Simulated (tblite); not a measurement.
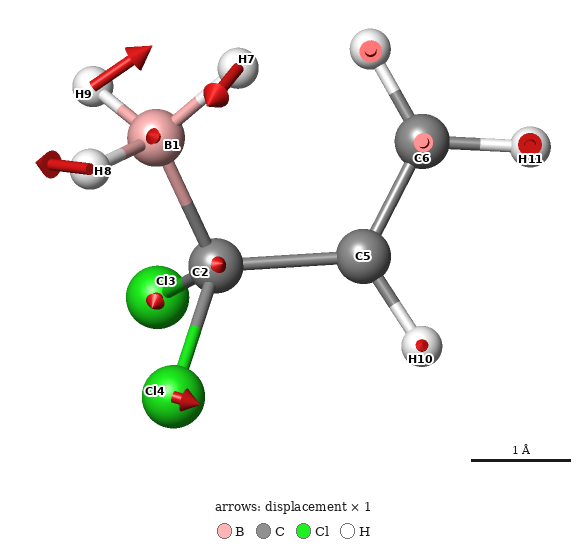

A relaxation of C$_{3}$H$_{6}$BCl$_{2}$ (charge −1). The starting structure is drawn; red arrows show the displacements, at their true length. The two geometries are superimposed by the best rigid fit.

A ball-and-stick model, seen at a tilt.

The calculation used GFN2-xTB geometry optimisation, gas phase in tblite. 

### Which element moves most?

Hydrogen: up to 0.83 Å, against 0.30 Å for chlorine.

### Describe the change and its energy.

Over 59 geometry steps the energy falls by 54.5 kJ/mol. The largest moves after the best rigid fit, 0.83 Å, are those of H atoms. Largest moves by element: H 0.83 Å, Cl 0.30 Å, C 0.20 Å, B 0.15 Å. Among the contacts that change: B–C 1.591 → 1.662 Å, C–Cl 1.752 → 1.813 Å, B–H 1.171 → 1.209 Å, C–H 1.107 → 1.080 Å. Bond angles that change, for instance: H–B–H 104.3° → 111.6°, C–C–H 114.5° → 121.7°, B–C–C 111.4° → 118.1°. Groups turn about B–C by about 45°.

Run time: the GFN2-xTB geometry optimisation behind this (12 atoms in its input) took 0.37 s of wall time on one thread of Arm Neoverse V1, with a peak memory of 0.18 GiB. The host was shared with other jobs.
